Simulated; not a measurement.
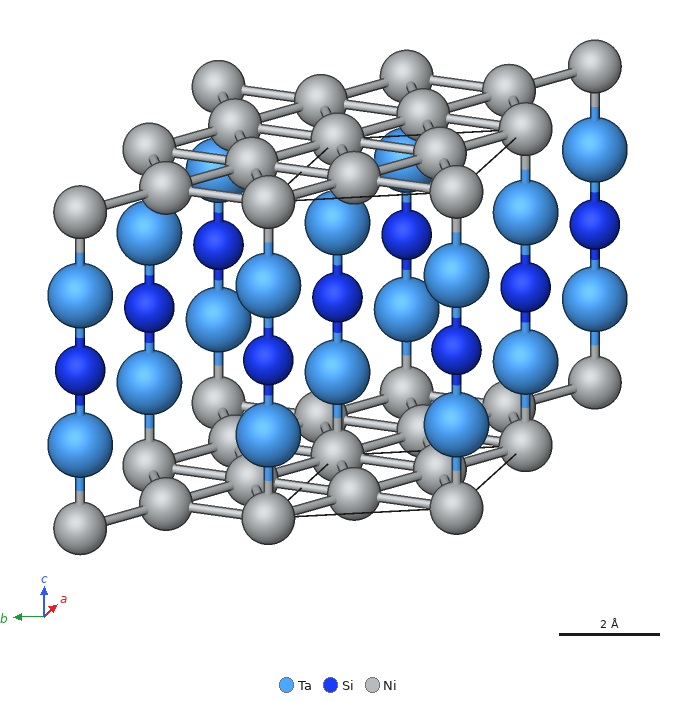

*The structure (ball-and-stick view of the cell of the calculation, repeated 2 × 2 × 1, seen at an oblique angle).*

Single-point calculation of Ta2Ni3Si (part 1 of 2)

Ta2Ni3Si (6 atoms in the cell), computed with DFT PBE, scalar-relativistic, plane waves, PAW, spin-polarised.

The structure was made by a generator, so it may or may not be a known phase. Figures and captions count atoms from 1; the log counts them from 0 in places.

## What the program printed
```
Engine: dft, x86_64-unknown-linux-gnu
Pseudopotentials: kind: paw
Pseudopotential: Ta, paw, valence charge 13, recommended cutoff 420 eV (normal), Ta.paw
Pseudopotential: Si, paw, valence charge 4, recommended cutoff 420 eV (normal), Si.paw
Pseudopotential: Ni, paw, valence charge 18, recommended cutoff 420 eV (normal), Ni.paw
Functional definition: PBE
  parameter kappa = 0.804
  parameter beta = 0.06672455060314922
  exchange = pbe_x(kappa = kappa, mu = beta*pi^2/3)
  correlation = pbe_c(beta = beta)
Crystal: 6 atoms, lattice volume = 86.081 Å³
Basis set: ecut = 420 eV, 1643 PW (Γ), exchange–correlation on 54×54×96 points (8 copies of the dense FFT grid, shifted against one another)
Bands: 54, of which v1, the nominal top of the filled ones, is band 42 counted from 1 (41 counted from 0)
Symmetry: 24 space group operations
Space group: P6/mmm (ITA 191), of the structure as read, at distance tolerance 4.4e-5 Å
Magnetic group: BNS 191.233 (UNI 1463), of the structure as read, at distance tolerance 4.4e-5 Å
k-points: 21 of 144
Non-local potential: Ta, projectors of the file, l = 0: 3, l = 1: 2, l = 2: 2, l = 3: 1
Non-local potential: Si, projectors of the file, l = 0: 2, l = 1: 2, l = 2: 2
Non-local potential: Ni, projectors of the file, l = 0: 3, l = 1: 2, l = 2: 3, l = 3: 1
PAW form: soft (Blöchl's): semilocal exchange-correlation on the pseudo side does not see the compensation charge
PAW one-centre angular grid: Ta, 590 points (default); XC on 64 Gauss nodes
PAW one-centre angular grid: Si, 110 points (default); XC on 64 Gauss nodes
PAW one-centre angular grid: Ni, 590 points (default); XC on 64 Gauss nodes
Initial density: superposition of atomic densities (chi_scale 0.1, normalization cell)
Starting moments: Σ|m| = 6 μB on 3 of 6 sites
Initial wavefunctions: pseudopotential atomic-orbital guess
Functional: x = pbe(κ = 0.804, μ = 0.2195149727645171), c = pbe(β = 0.06672455060314922)
SCF iter   1: F=—  HF=-37984.646255 eV  |F-HF|=—  |Δ(HF+E_count)|=         —  Δρ=1.98e-1 (↑9.65e-2 ↓1.98e-1)  dr2=2.66e1  dr2_m=1.50e1  M=0.803 μB ∫|m|=1.391 μB  β_m=0.30  ethr=3.10e-3  ⟨swp⟩=6.5  Hψ=9433  notcnv=0  defer=7
preconditioner: auto → Kerker (q_TF=auto, 2.717 Å⁻¹)  [metal: Δε(μ)=0.024 eV  Ē_g=8.182 eV  σ=0.100 eV  W_gap=0.13  n_scr=34 (ndim 8)  ℏωp=26.5 eV  f_vac=0.000  D(μ)=4.91/eV (n_scr^D=36)]
spin=Collinear: Kerker preconditioning applied to the charge; magnetization (m = ρ↑ − ρ↓) channel mixes plain (no charge-response kernel on spin).
SCF iter   2: F=—  HF=-37982.119085 eV  |F-HF|=—  |Δ(HF+E_count)|=    2.53e0  Δρ=1.38e-1 (↑1.38e-1 ↓9.29e-2)  dr2=9.23e0  dr2_m=8.82e0  M=2.036 μB ∫|m|=2.524 μB  β_m=0.30  ethr=3.10e-3  ⟨swp⟩=2.9  Hψ=4708  notcnv=0  defer=171
SCF iter   3: F=—  HF=-37981.212696 eV  |F-HF|=—  |Δ(HF+E_count)|=   9.06e-1  Δρ=1.69e-1 (↑1.08e-1 ↓1.69e-1)  dr2=1.21e1  dr2_m=1.40e1  M=1.021 μB ∫|m|=1.564 μB  β_m=0.30  ethr=3.10e-3  ⟨swp⟩=2.4  Hψ=3563  notcnv=0  defer=158
SCF iter   4: F=—  HF=-37979.806298 eV  |F-HF|=—  |Δ(HF+E_count)|=    1.41e0  Δρ=1.12e-1 (↑1.12e-1 ↓1.05e-1)  dr2=2.02e0  dr2_m=8.83e0  M=2.142 μB ∫|m|=2.472 μB  β_m=0.30  ethr=3.10e-3  ⟨swp⟩=2.9  Hψ=3839  notcnv=0  defer=169
SCF iter   5: F=—  HF=-37980.128414 eV  |F-HF|=—  |Δ(HF+E_count)|=   3.22e-1  Δρ=9.96e-2 (↑8.66e-2 ↓9.96e-2)  dr2=1.45e0  dr2_m=6.70e0  M=1.727 μB ∫|m|=1.970 μB  β_m=0.30  ethr=2.40e-3  ⟨swp⟩=2.1  Hψ=2966  notcnv=0  defer=169
SCF iter   6: F=—  HF=-37980.682688 eV  |F-HF|=—  |Δ(HF+E_count)|=   5.54e-1  Δρ=7.35e-2 (↑7.35e-2 ↓5.96e-2)  dr2=2.40e0  dr2_m=2.95e0  M=1.757 μB ∫|m|=2.036 μB  β_m=0.30  ethr=1.73e-3  ⟨swp⟩=2.9  Hψ=3829  notcnv=0  defer=164
Mixer restart at iter 6: flushing history
spin-set hold released at iteration 6 (the charge has settled, or the pull on large starting moments outlasts its swing): the magnetisation degrees of freedom join the quasi-Newton model from the next iteration; the mixer history was flushed
SCF iter   7: F=—  HF=-37980.908155 eV  |F-HF|=—  |Δ(HF+E_count)|=   2.25e-1  Δρ=9.87e-2 (↑5.12e-2 ↓9.87e-2)  dr2=4.20e0  dr2_m=3.89e0  M=0.918 μB ∫|m|=1.197 μB  β_m=0.55  ethr=1.73e-3  ⟨swp⟩=2.4  Hψ=3362  notcnv=0  defer=160
SCF iter   8: F=—  HF=-37981.823424 eV  |F-HF|=—  |Δ(HF+E_count)|=   9.15e-1  Δρ=8.06e-2 (↑8.03e-2 ↓8.06e-2)  dr2=1.85e1  dr2_m=3.61e-1  M=1.665 μB ∫|m|=1.836 μB  β_m=0.24  ethr=1.73e-3  ⟨swp⟩=3.0  Hψ=4579  notcnv=0  defer=167
SCF iter   9: F=—  HF=-37981.050779 eV  |F-HF|=—  |Δ(HF+E_count)|=   7.73e-1  Δρ=3.58e-2 (↑1.12e-2 ↓3.58e-2)  dr2=1.09e0  dr2_m=4.11e-1  M=0.515 μB ∫|m|=0.645 μB  β_m=0.38  ethr=1.73e-3  ⟨swp⟩=2.8  Hψ=4000  notcnv=0  defer=155
SCF iter  10: F=—  HF=-37981.080157 eV  |F-HF|=—  |Δ(HF+E_count)|=   2.94e-2  Δρ=1.87e-2 (↑7.86e-3 ↓1.87e-2)  dr2=5.49e-1  dr2_m=5.07e-2  M=0.283 μB ∫|m|=0.360 μB  β_m=0.37  ethr=1.30e-3  ⟨swp⟩=2.0  Hψ=2854  notcnv=0  defer=167
SCF iter  11: F=—  HF=-37981.044209 eV  |F-HF|=—  |Δ(HF+E_count)|=   3.59e-2  Δρ=9.07e-3 (↑5.18e-3 ↓9.07e-3)  dr2=6.08e-2  dr2_m=3.83e-2  M=0.321 μB ∫|m|=0.373 μB  β_m=0.37  ethr=6.53e-4  ⟨swp⟩=2.0  Hψ=2790  notcnv=0  defer=168
SCF iter  12: F=—  HF=-37981.047977 eV  |F-HF|=—  |Δ(HF+E_count)|=   3.77e-3  Δρ=4.82e-3 (↑4.82e-3 ↓2.63e-3)  dr2=1.14e-2  dr2_m=9.25e-3  M=0.222 μB ∫|m|=0.249 μB  β_m=0.69  ethr=7.24e-5  ⟨swp⟩=1.4  Hψ=2502  notcnv=0  defer=164
SCF iter  13: F=—  HF=-37981.050230 eV  |F-HF|=—  |Δ(HF+E_count)|=   2.25e-3  Δρ=3.60e-3 (↑2.19e-3 ↓3.60e-3)  dr2=2.00e-2  dr2_m=2.57e-3  M=-0.010 μB ∫|m|=0.111 μB  β_m=0.66  ethr=1.35e-5  ⟨swp⟩=2.1  Hψ=3223  notcnv=0  defer=164
SCF iter  14: F=—  HF=-37981.049757 eV  |F-HF|=—  |Δ(HF+E_count)|=   4.73e-4  Δρ=1.12e-3 (↑1.12e-3 ↓3.01e-4)  dr2=1.06e-3  dr2_m=2.16e-4  M=0.029 μB ∫|m|=0.054 μB  β_m=0.83  ethr=1.35e-5  ⟨swp⟩=1.8  Hψ=2453  notcnv=0  defer=164
SCF iter  15: F=—  HF=-37981.049909 eV  |F-HF|=—  |Δ(HF+E_count)|=   1.52e-4  Δρ=8.79e-4 (↑7.09e-4 ↓8.79e-4)  dr2=2.63e-3  dr2_m=2.54e-5  M=0.044 μB ∫|m|=0.045 μB  β_m=0.83  ethr=1.27e-6  ⟨swp⟩=1.8  Hψ=2439  notcnv=0  defer=164
SCF iter  16: F=—  HF=-37981.049814 eV  |F-HF|=—  |Δ(HF+E_count)|=   9.47e-5  Δρ=3.19e-4 (↑1.21e-4 ↓3.19e-4)  dr2=1.20e-4  dr2_m=3.03e-5  M=0.035 μB ∫|m|=0.036 μB  β_m=0.86  ethr=1.27e-6  ⟨swp⟩=1.2  Hψ=2152  notcnv=0  defer=164
SCF iter  17: F=—  HF=-37981.049829 eV  |F-HF|=—  |Δ(HF+E_count)|=   1.52e-5  Δρ=1.10e-4 (↑8.27e-5 ↓1.10e-4)  dr2=2.59e-6  dr2_m=6.66e-6  M=0.019 μB ∫|m|=0.019 μB  β_m=0.93  ethr=1.43e-7  ⟨swp⟩=2.0  Hψ=2584  notcnv=0  defer=164
SCF iter  18: F=—  HF=-37981.050266 eV  |F-HF|=—  |Δ(HF+E_count)|=   4.37e-4  Δρ=9.17e-5 (↑6.96e-5 ↓9.17e-5)  dr2=2.27e-5  dr2_m=5.80e-7  M=0.007 μB ∫|m|=0.007 μB  β_m=0.93  ethr=3.08e-9  ⟨swp⟩=3.0  Hψ=4351  notcnv=0  defer=164
SCF iter  19: F=—  HF=-37981.050266 eV  |F-HF|=—  |Δ(HF+E_count)|=   2.80e-7  Δρ=3.65e-5 (↑3.65e-5 ↓3.04e-5)  dr2=2.30e-6  dr2_m=2.18e-7  M=0.004 μB ∫|m|=0.005 μB  β_m=0.89  ethr=3.08e-9  ⟨swp⟩=2.0  Hψ=3217  notcnv=0  defer=164
iter 20 did not close the SCF: its close was put off for a magnetic moment that had not settled (scf_convergence_deferred on its scf_iter line)
SCF iter  20: F=-37981.050267 eV  HF=-37981.050267 eV  |F-HF|=5.97e-9  |Δ(HF+E_count)|=   2.46e-7  Δρ=8.44e-6 (↑8.44e-6 ↓8.01e-6)  dr2=9.12e-8  dr2_m=4.08e-8  M=0.002 μB ∫|m|=0.002 μB  β_m=0.95  ethr=1.19e-10  ⟨swp⟩=10.9  Hψ=11296  notcnv=0
SCF iter  21: F=—  HF=-37981.050267 eV  |F-HF|=—  |Δ(HF+E_count)|=   1.29e-7  Δρ=1.19e-5 (↑1.19e-5 ↓1.12e-5)  dr2=4.46e-7  dr2_m=3.10e-9  M=0.000 μB ∫|m|=0.000 μB  β_m=0.89  ethr=1.09e-10  ⟨swp⟩=2.1  Hψ=3781  notcnv=0  recentre
SCF iter  22: F=—  HF=-37981.050267 eV  |F-HF|=—  |Δ(HF+E_count)|=   1.31e-8  Δρ=7.10e-6 (↑7.10e-6 ↓6.70e-6)  dr2=1.59e-7  dr2_m=6.80e-10  M=0.000 μB ∫|m|=0.000 μB  β_m=0.75  ethr=1.09e-10  ⟨swp⟩=2.1  Hψ=3321  notcnv=0
SCF iter  23: F=-37981.050267 eV  HF=-37981.050267 eV  |F-HF|=7.48e-9  |Δ(HF+E_count)|=   7.08e-9  Δρ=2.01e-6 (↑2.01e-6 ↓1.67e-6)  dr2=8.79e-9  dr2_m=5.02e-11  M=-0.000 μB ∫|m|=0.000 μB  ethr=1.09e-10  ⟨swp⟩=3.5  Hψ=6043  notcnv=0
WARN: the starting moments were not kept: the SCF closed with an absolute magnetisation of 1.9e-5 μB, where they sum to 6 μB in size (3 sites). That is at most 0.1 of that sum. Measured as dr2_m measures the in/out step, that magnetisation stands 3.0e-11 eV from none, at or under the dr2_threshold of 1.0e-7 eV: it is no larger than a step whose dr2_m would equal this threshold. The system may hold no moment; this SCF shows only that its start led to no more than that. To try another start: raise the starting moments (crystal.atoms[].spin, magnetization.per_species, magnetization.initial_magnetization, or on a non-collinear deck that types none of these the spinor_matrix: blocks that start its atoms; where the total moment is fixed, keep their sum and leave initial_magnetization as it is; typed ones take the place of any that the run laid by itself, positive ones on a crystal's lanthanoids without a Hubbard term where scf.initial_density.shell_occupations: [] is typed) or, if the notice of its spin-set hold's release reads "site moments contracting" or "site moments show no strong build", lengthen the hold (scf.mixing.spin_hold: { on: { confirm: 4 } }). Each may lead to a state that holds a moment. A second SCF, from the converged charge density, with the starting moments and any scf.initial_density.shell_occupations laid on it anew, would have followed, and was not run: the deck does not ask for one (magnetization.retry_lost_moments is false, the default). To let it run, set magnetization.retry_lost_moments: true and run the deck again, where that key's refused combinations let it; where memory then withholds it, that run's warning says so.
SCF 1 converged in 23 iterations: F = -37981.050267 eV  dr2 = 8.79e-9
  greatest PAW one-centre occupation: 1.005 electrons in one spin orbital (limit 2), on the Ni atom at site 5 (counted from 0), in its partial waves of l = 1
```

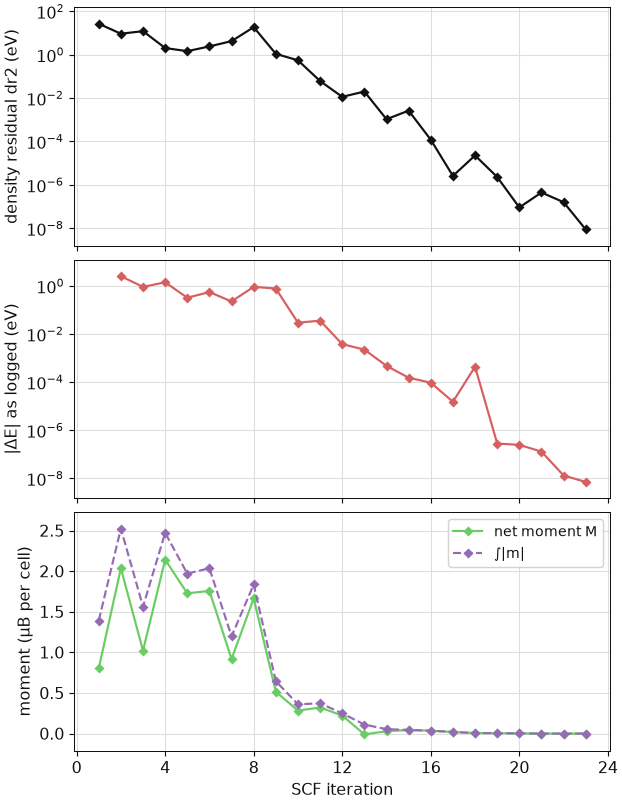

*Convergence of the self-consistent field: density residual dr2, size of the energy change and magnetic moment against the SCF iteration.*

The residual falls unevenly and jumps up by a factor of two or more 4 times on the way down. The net moment goes from 0.8 to 0.0 μB per cell, with excursions between 0.0 and 2.1 on the way, and ∫|m| falls to zero.

Timing: the PBE single point behind this (6 atoms in its input) took 23 s on one thread of Intel Xeon Platinum 8259CL (Skylake/Cascade Lake), with a peak memory of 0.52 GiB. Command: `dft run input.yaml --threads 1 --pin off --max-ram 2560MiB --backend cpu --events-out ev --progress --plain --runs-dir out`. The host was shared, and the program was a development build.
